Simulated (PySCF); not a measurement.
# Run report: C6H5F2 (charge +1), NMR shielding calculation

The run: NMR shielding calculation of C6H5F2, charge +1, SMILES FC1=CC=CC(=[F+])C1. Method and program: GIAO PBE0/pcSseg-1 NMR shielding, non-relativistic, gas phase (PySCF 2.14.0).

The geometry comes from this level: PBE0-D3(BJ)/def2-SVP. Figures and captions count atoms from 1; the log counts them from 0 in places.

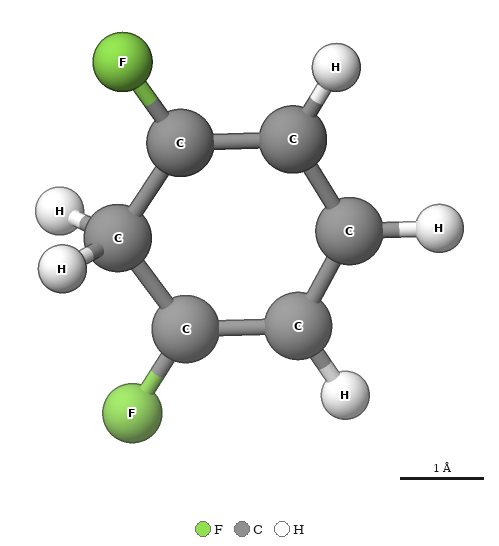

Figure 1. The structure as given in the input (ball-and-stick view, seen at a tilt). Bond lengths as drawn: C–C 1.37 to 1.47 Å, C–F 1.29 Å and C–H 1.09 to 1.11 Å.

## Input
```
{"job": {"kind": "nmr", "xc": "PBE0", "basis": "pcSseg-1", "pop": false}, "charge": 1, "multiplicity": 1}
F     -1.978805    -1.780360    -0.138653
C     -1.060358    -0.874552    -0.133651
C     -1.356067     0.444501    -0.350080
C     -0.293475     1.364347    -0.327148
C      1.049254     1.016943    -0.095489
C      1.338801    -0.303429     0.122369
F      2.545984    -0.702168     0.346164
C      0.308566    -1.356085     0.118772
H     -2.385219     0.758803    -0.532082
H     -0.526919     2.420035    -0.499595
H      1.842086     1.766635    -0.086461
H      0.336274    -1.910282     1.081111
H      0.573028    -2.135754    -0.627068
```

The first line tells a small driver script what to run in PySCF; the rest is the geometry in Å.

Hardware: 1 CPU thread, shared host.

Launched with:
```bash
OMP_NUM_THREADS=1 python <driver script> task.json out
```

## Log
```
coarse grid: 11792 points
cycle   1  E = -430.3639987323  dE =  1.786e+00  |g| = 6.632e-01  |ddm| = 3.480e+00
cycle   2  E = -430.2514527443  dE =  1.125e-01  |g| = 1.038e+00  |ddm| = 1.087e+00
cycle   3  E = -430.4495464732  dE = -1.981e-01  |g| = 9.157e-02  |ddm| = 6.853e-01
cycle   4  E = -430.4508953095  dE = -1.349e-03  |g| = 5.197e-02  |ddm| = 1.057e-01
cycle   5  E = -430.4515760211  dE = -6.807e-04  |g| = 1.550e-02  |ddm| = 5.013e-02
cycle   6  E = -430.4516209254  dE = -4.490e-05  |g| = 4.913e-03  |ddm| = 1.594e-02
cycle   7  E = -430.4516262552  dE = -5.330e-06  |g| = 6.922e-04  |ddm| = 4.050e-03
final grid: 117320 points
cycle   8  E = -430.5099045372  dE = -3.330e-05  |g| = 6.273e-03  |ddm| = 3.290e-02
cycle   9  E = -430.5098966381  dE =  7.899e-06  |g| = 9.311e-03  |ddm| = 1.186e-02
cycle  10  E = -430.5099135422  dE = -1.690e-05  |g| = 1.311e-03  |ddm| = 7.303e-03
cycle  11  E = -430.5099138468  dE = -3.046e-07  |g| = 2.399e-04  |ddm| = 1.198e-03
cycle  12  E = -430.5099138560  dE = -9.247e-09  |g| = 1.485e-04  |ddm| = 3.099e-04
cycle  13  E = -430.5099138619  dE = -5.823e-09  |g| = 2.170e-05  |ddm| = 1.271e-04
cycle  14  E = -430.5099138620  dE = -1.107e-10  |g| = 3.209e-06  |ddm| = 2.126e-05
```

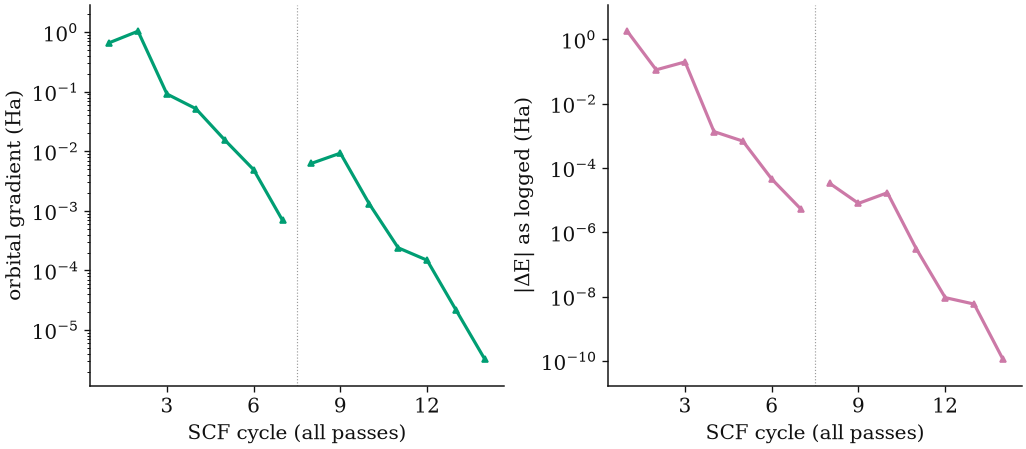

Figure 2. Convergence of the self-consistent field: orbital gradient and size of the energy change against the SCF cycle. The dotted line marks the change from a coarse to the final integration grid. The first 7 cycles use a coarse grid, the final grid takes over at cycle 8, and the field converges after 14 cycles in all.

```
converged SCF energy = -430.5099138620

GIAO shielding tensors (ppm)
atom      isotropic    diamagn.    paramagn.     s11        s22        s33       span
  0 F      166.140     473.116    -306.976     16.969     86.270    395.181    378.213
  1 C      -15.306     254.750    -270.057   -127.475      0.745     80.812    208.287
  2 C       61.879     255.950    -194.071    -23.061     41.558    167.141    190.202
  3 C       -9.078     256.439    -265.518   -129.128    -67.110    169.002    298.130
  4 C       61.860     255.936    -194.077    -23.064     41.545    167.097    190.161
  5 C      -15.266     254.718    -269.984   -127.293      0.741     80.754    208.047
  6 F      166.344     473.100    -306.756     16.971     87.071    394.991    378.019
  7 C      141.163     255.836    -114.673    117.140    151.692    154.658     37.519
  8 H       23.539      28.243      -4.704     20.893     23.143     26.582      5.689
  9 H       21.778      28.280      -6.502     19.375     20.675     25.284      5.909
 10 H       23.549      28.248      -4.699     20.895     23.154     26.598      5.702
 11 H       26.565      26.384       0.181     21.465     25.914     32.317     10.852
 12 H       26.564      25.941       0.623     21.479     25.891     32.322     10.842
```

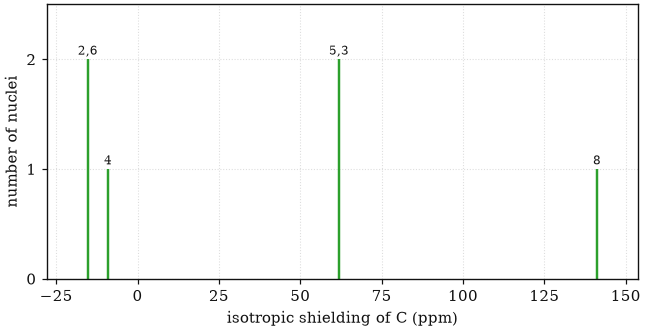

Figure 3. Isotropic shieldings of the carbon nuclei in this fixed geometry, labelled by atom number; shielding grows to the right, so chemical shift grows to the left. The least shielded is C2 (−15.3 ppm), the most shielded C8 (141.2 ppm).

## Key numbers

- outcome: converged
- total energy: −430.509914 hartree
- HOMO: −13.17 eV
- LUMO: −8.70 eV
- isotropic shielding, F: 166.1 to 166.3 ppm
- isotropic shielding, C: −15.3 to 141.2 ppm
- isotropic shielding, H: 21.8 to 26.6 ppm
- wall time: 14 s
- peak memory: 1.1 GiB

Hardware: one thread of Arm Neoverse V1. The machine was shared with other jobs.
